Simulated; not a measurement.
**Single-point calculation of Si**

Si (4 atoms in the cell), computed with DFT, PBE, plane waves, PAW, no spin polarisation.

The structure was made by a generator, so it may or may not be a known phase.

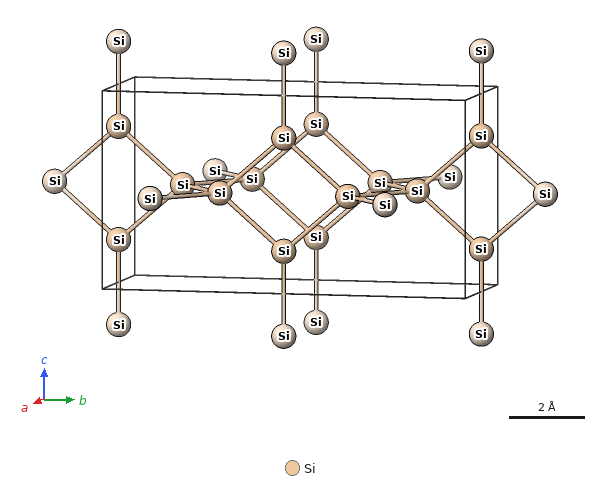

*The structure (ball-and-stick view of the cell 2 times as large as that of the calculation, set on its symmetry axes, seen slightly off an axis; neighbours outside the cell are drawn fainter).*

Near neighbours in the crystal (not all of them lie inside the picture): Si has 3 Si at 2.29 to 2.33 Å; Si has 4 Si at 2.32 to 2.33 Å.

Input:
```yaml
crystal:
  lattice:
    - [1.7989014728, -5.0019794122, 0.0]
    - [1.7989014728, 5.0019794122, 0.0]
    - [0.0, 0.0, 5.3331814132]
  atoms:
    - { symbol: Si, position: [0.5, 0.5, 0.7856546319] }
    - { symbol: Si, position: [0.5, 0.5, 0.2143453681] }
    - { symbol: Si, position: [0.3235635035, 0.6764364965, 0.5] }
    - { symbol: Si, position: [0.6764364965, 0.3235635035, 0.5] }
basis:
  ecutwfc: 420
kpoints:
  mp_grid: { grid: [14, 14, 10], shift: [0.5, 0.5, 0.5] }
hamiltonian:
  xc: pbe
scf:
  occupations: { method: gaussian, width: 0.1 }
  mixing: { preconditioner: local_kerker }
output:
  forces: true
  eigenvalues: true
  stress: true
```

Hardware: 1 thread of Arm Neoverse N1, 98 GiB of memory available, shared host.

Launched with:
```bash
dft run input.yaml --threads 1 --pin off --max-ram 2560MiB --backend cpu --events-out ev --progress --plain --runs-dir out
```

What the program printed:
```
Engine: dft, aarch64-unknown-linux-gnu
Pseudopotentials: kind: paw
Pseudopotential: Si, paw, valence charge 4, recommended cutoff 420 eV (normal), Si.paw
Functional definition: PBE
  parameter kappa = 0.804
  parameter beta = 0.06672455060314922
  exchange = pbe_x(kappa = kappa, mu = beta*pi^2/3)
  correlation = pbe_c(beta = beta)
Crystal: 4 atoms, lattice volume = 95.977 Å³
Basis set: ecut = 420 eV, 1859 PW (Γ), exchange–correlation on 72×72×72 points (8 copies of the dense FFT grid, shifted against one another)
Bands: 12, of which v1, the nominal top of the filled ones, is band 8 counted from 1 (7 counted from 0)
Symmetry: 8 space group operations
Space group: Cmmm (ITA 65), of the structure as read, at distance tolerance 4.6e-5 Å
k-points: 280 of 1960
Non-local potential: Si, projectors of the file, l = 0: 2, l = 1: 2, l = 2: 2
PAW form: soft (Blöchl's): semilocal exchange-correlation on the pseudo side does not see the compensation charge
PAW one-centre angular grid: Si, 110 points (default); XC on 64 Gauss nodes
Initial density: superposition of atomic densities (neutral atoms: chi_scale 0, normalization atom), corrected by the library's trained network
Initial wavefunctions: pseudopotential atomic-orbital guess
Functional: x = pbe(κ = 0.804, μ = 0.2195149727645171), c = pbe(β = 0.06672455060314922)
SCF iter   1: F=—  HF=-2541.466933 eV  |F-HF|=—  |Δ(HF+E_count)|=         —  Δρ=1.93e-3  dr2=6.21e-3  ethr=1.77e-3  ⟨swp⟩=6.0  Hψ=24736  notcnv=0
SCF iter   2: F=—  HF=-2541.466906 eV  |F-HF|=—  |Δ(HF+E_count)|=   2.75e-5  Δρ=1.16e-3  dr2=2.28e-3  ethr=3.88e-5  ⟨swp⟩=1.8  Hψ=6461  notcnv=0
SCF iter   3: F=—  HF=-2541.466784 eV  |F-HF|=—  |Δ(HF+E_count)|=   1.21e-4  Δρ=2.29e-4  dr2=9.88e-5  ethr=1.43e-5  ⟨swp⟩=2.1  Hψ=5274  notcnv=0
SCF iter   4: F=—  HF=-2541.466745 eV  |F-HF|=—  |Δ(HF+E_count)|=   4.00e-5  Δρ=7.89e-5  dr2=9.63e-6  ethr=6.18e-7  ⟨swp⟩=2.5  Hψ=5354  notcnv=0
SCF iter   5: F=—  HF=-2541.466746 eV  |F-HF|=—  |Δ(HF+E_count)|=   1.51e-6  Δρ=8.40e-6  dr2=1.29e-7  ethr=6.02e-8  ⟨swp⟩=2.4  Hψ=5215  notcnv=0
SCF iter   6: F=-2541.466746 eV  HF=-2541.466746 eV  |F-HF|=3.58e-9  |Δ(HF+E_count)|=   8.24e-8  Δρ=2.13e-6  dr2=5.12e-9  ethr=6.25e-10  ⟨swp⟩=6.7  Hψ=18428  notcnv=0
SCF 1 converged in 6 iterations: F = -2541.466746 eV  dr2 = 5.12e-9
  greatest PAW one-centre occupation: 0.647 electrons in one spin orbital (limit 2), on the Si atom at site 1 (counted from 0), in its partial waves of l = 0
```

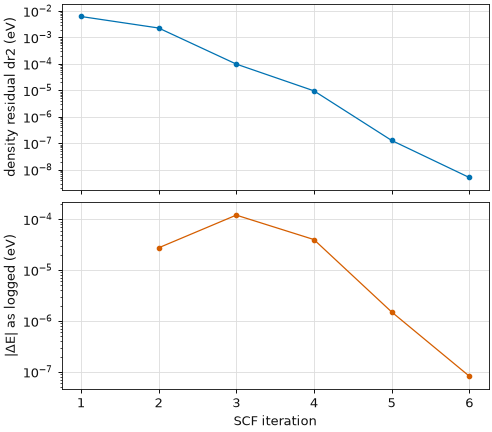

*Convergence of the self-consistent field: density residual dr2 and size of the energy change against the SCF iteration.*

The residual falls at every step.

```
SCF converged after 6 iterations
Free energy (F): -2541.466746 eV
Harris-Foulkes:  -2541.466746 eV  (|F-HF|=3.58e-9)
Internal energy: -2541.463094 eV  (E = F + TS)
E sigma→0 (E₀):  -2541.464920 eV
Entropy (-TS):   -0.003652 eV (-0.913 meV/atom)
Fermi energy:    4.734283 eV
--- Per-component energies (eV) ---
  E_band       = -7.418206
  E_kinetic    = 158.287032
  E_local      = -196.589741  (includes V_loc(G=0)·N_el)
  E_nonlocal   = 103.673101
  E_hartree    = 60.564513
  E_xc         = -218.939449
  E_vxc        = -184.459701  (∫ρ·V_xc dr)
  E_paw        = -2050.654527  (= ΣΔE_a)
  E_vpaw       = -9.457463  (= ΣTr[D̂ρ^β])
  E_aug_tail   = 0.000025  (compensation charges beyond the density's cutoff)
  E_ewald      = -397.804049
  E_smearing   = -0.003652  (= −TS)
  E_closure    = -0.000000  (closes the sum)
  Σ components = -2541.466746   (vs F -2541.466746, Δ=0.00e0)
--- Forces (eV/Å), atoms counted from 1 ---
  atom   1  Si    -0.00000000     0.00000000    -0.00661984
  atom   2  Si     0.00000000     0.00000000     0.00661984
  atom   3  Si    -0.00000000     0.00056016     0.00000000
  atom   4  Si     0.00000000    -0.00056016    -0.00000000
  max |Σ_I F_I| component: 0.00e0 eV/Å
--- Stress (GPa, compression-positive) ---
       -0.018769      -0.000000       0.000000
       -0.000000       0.036852       0.000000
        0.000000       0.000000      -0.015374
  P = ⅓ Tr σ = 0.0009 GPa (0.009 kbar)
--- Band table (eV; the first three rows and the last of 280) ---
  k-point 0: bands = ["-7.1657", "-3.1697", "-1.6621", "-1.4756", "-0.0370", "3.2517", "3.5241", "4.6635", "5.2492", "6.3950", "8.1632", "8.3216"]
  k-point 1: bands = ["-7.1055", "-3.4730", "-1.7012", "-1.4360", "0.4520", "2.9443", "3.5318", "4.7439", "5.0947", "6.9052", "7.8284", "8.3477"]
  k-point 2: bands = ["-6.9969", "-3.8984", "-1.7142", "-1.3675", "1.1469", "2.5446", "3.5428", "4.8403", "5.0267", "7.1892", "7.6741", "8.4364"]
  k-point 279: bands = ["-5.6772", "-5.2487", "-4.3176", "0.1883", "3.1784", "3.3089", "3.3979", "5.8811", "6.2435", "7.1585", "7.4695", "7.5897"]
```

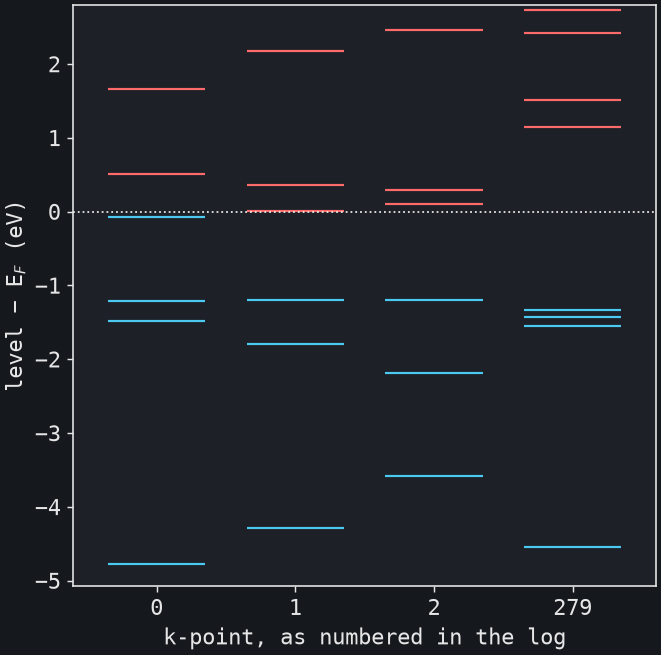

*Kohn–Sham levels near the Fermi level (dotted) at the few k-points that the log prints; levels within 0.02 eV of each other stand side by side.*

The system is metallic on the full mesh.

Key numbers:

- outcome: converged
- space group (tolerance 0.01 Å): Cmmm (65)
- electrons treated: 16
- free energy: −2541.4667 eV
- Fermi energy: 4.734 eV
- gap on the k-point mesh: none (metallic)
- pressure: 0.00 GPa
- largest force (length of the vector): 0.007 eV/Å
- wall time: 35 s
- peak memory: 0.54 GiB

Settings chosen away from the usual ones: scf.mixing.preconditioner set to local_kerker; kpoints.mp_grid.shift set to [0.5, 0.5, 0.5].
